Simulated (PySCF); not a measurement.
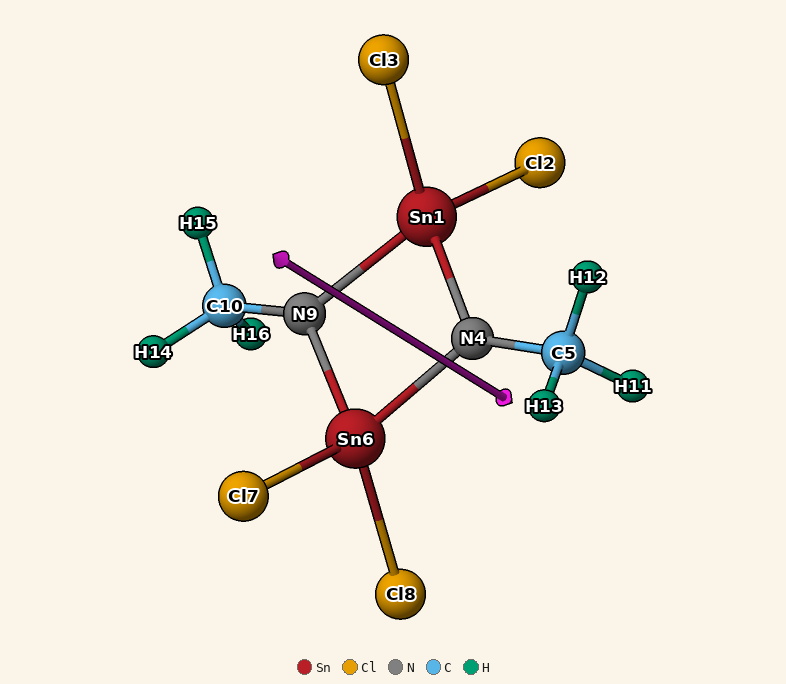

The double arrow shows the direction of the transition dipole to excited singlet state 8 (its length means nothing). Computed geometry: PBE0-D3(BJ)/def2-SVP optimisation. No frequency run is at hand to confirm it as a minimum. Method: TDDFT B3LYP/def2-SVPD, vertical, gas phase, core orbitals frozen in the response, core potentials on Sn (PySCF 2.14.0).

Give its energy, strength and character.

Answer. 4.90 eV (253 nm), oscillator strength 0.052, mainly HOMO−5 → LUMO (weight 0.95); transition dipole 1.67 D.

Timing: the TDDFT B3LYP/def2-SVPD run behind this (16 atoms in its input) took 21 min of wall time on one thread of AMD EPYC, with a peak memory of 1.7 GiB. The host was shared with other jobs, which can slow a run.
